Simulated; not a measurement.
# Structure of YN

YN in the cubic space group Pm3̄m, with a = 2.932 Å. This is the relaxed structure, by LDA.

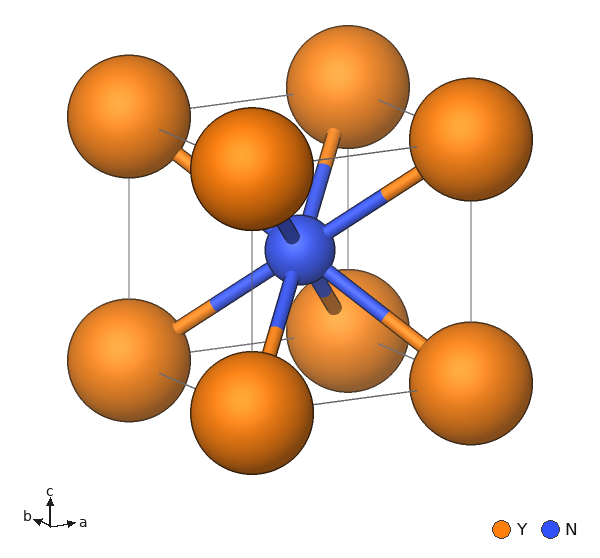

The picture shows more atoms than one cell owns: a corner is shared by eight cells, an edge by four and a face by two. That gives:

| element | place | drawn | share of each | atoms |
| --- | --- | --- | --- | --- |
| Y | at a corner | 8 | 1/8 | 1 |
| N | inside | 1 | 1 | 1 |

So the cell holds 1 Y and 1 N, which is one formula unit of YN.

Its volume is 25.21 Å³ and the atoms in it weigh 102.91 u, so the density is 102.91 × 1.6605 / 25.21 = 6.78 g/cm³.

This arrangement was built for the calculation; it isn't taken from a measured crystal.

Run time: 2.2 s on 4 threads of Intel Xeon Platinum 8259CL at 2.50GHz (Skylake/Cascade Lake), shared host (cell relaxation, LDA, YN, 2 atoms, k-mesh 12×12×12, cutoff 420 eV).
